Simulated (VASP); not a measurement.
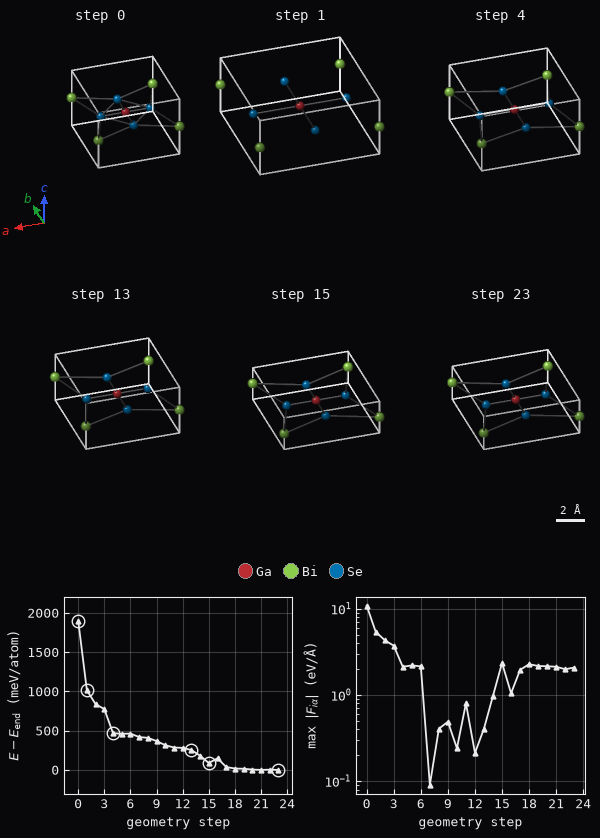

Frames of a relaxation of solid GaBiSe₄ (a generated structure, set up in P4/mmm), marked on the history of the run. The picture is a ball-and-stick view of the cell of the calculation, seen from a free direction.

The run lets cell and atoms move.

The calculation used VASP 6.6.1, Kohn-Sham DFT of a periodic cell, PBE, VASP PAW PBE potentials, recommended.

The input:
```
SYSTEM = GaBiSe4
  PREC = Normal
  ENCUT = 520
  EDIFF = 1E-4
  ISMEAR = 0
  SIGMA = 0.15
  LREAL = .FALSE.
  LASPH = .TRUE.
  NELM = 60
  ALGO = Fast
  ISIF = 3
  LWAVE = .FALSE.
  LCHARG = .FALSE.
  GGA = PE
  IBRION = 2
  NSW = 24
  EDIFFG = -0.08
```

Run as
```bash
cat potpaw_PBE.64/Ga_d/POTCAR potpaw_PBE.64/Bi_d/POTCAR potpaw_PBE.64/Se/POTCAR > POTCAR
mpirun -np 1 vasp_std > vasp.out
```

### Describe the path.

The relaxation stopped without meeting its thresholds, so the last structure isn't shown to be converged. The energy falls by 1902 meV per atom in 23 geometry steps. Largest force component: 11 eV/Å at the start, 2.1 eV/Å at the end. The pressure goes from 33.65 to 8.64 GPa. The largest moves relative to the cell, 0.046 Å, are those of Se atoms. Bi and Ga stay in place. The volume changes by −16.4 %, with a = b 6.247 → 7.373 Å (+18.0 %), c 4.719 → 2.833 Å (−40.0 %). Among the contacts that change: Se–Se 4.719 → 2.833 Å, Bi–Bi 4.719 → 2.833 Å, Bi–Se 3.352 → 3.940 Å, Se–Se 2.698 → 3.249 Å. The space group stays P4/mmm (No. 123). The volume changes by over a tenth within one run on a fixed set of plane waves, so the end point should be relaxed again from the new cell. From step 0 to 1: Se atoms move most (0.77 Å), volume +113.8 %, energy −888 meV per atom. From step 1 to 4: Se atoms move most (0.25 Å), volume −32.5 %, energy −545 meV per atom. From step 4 to 13: Se atoms move most (0.20 Å), volume −23.2 %, energy −215 meV per atom. From step 13 to 15: Se atoms move most (0.13 Å), volume −28.4 %, energy −166 meV per atom. From step 15 to 23: Se atoms move most (0.02 Å), volume +5.5 %, energy −88.2 meV per atom.

```
step  E − E(0), meV/atom  largest force component, eV/Å  pressure, GPa  volume, Å³/atom
   0                0.00                        10.8392          33.65           30.691
   1             -888.35                         5.4059           0.69           65.626
   2            -1064.08                         4.3154           0.26           62.661
   3            -1127.05                         3.7228          -0.04           60.242
   4            -1433.70                         2.1194           0.48           44.290
   5            -1442.34                         2.2015           2.75           39.503
   6            -1439.05                         2.1455           1.28           42.582
   7            -1483.31                         0.0905          -3.10           44.954
   8            -1493.25                         0.4055          -1.94           44.092
   9            -1534.35                         0.4886          -1.87           41.749
  10            -1586.60                         0.2410          -1.21           38.536
  11            -1616.46                         0.7986           2.54           32.561
  12            -1621.59                         0.2124           0.43           35.039
  13            -1648.35                         0.4074           0.32           34.012
  14            -1720.50                         0.9800           1.19           30.873
  15            -1814.14                         2.3477          13.85           24.338
  16            -1753.28                         1.0450           1.92           29.601
  17            -1865.25                         1.9508           5.06           26.997
  18            -1884.25                         2.2738           8.42           25.675
  19            -1887.32                         2.1662           7.10           26.163
  20            -1897.33                         2.1525           7.54           25.973
  21            -1901.67                         2.1229           8.05           25.795
  22            -1898.87                         1.9878           9.18           25.431
  23            -1902.29                         2.0773           8.64           25.668
```

Time and hardware: the PBE cell relaxation behind this (6 atoms in its input) lasted 9.3 min of wall time on one MPI rank of Intel Xeon Platinum 8488C (Sapphire Rapids). The host was shared, so the time is rough.
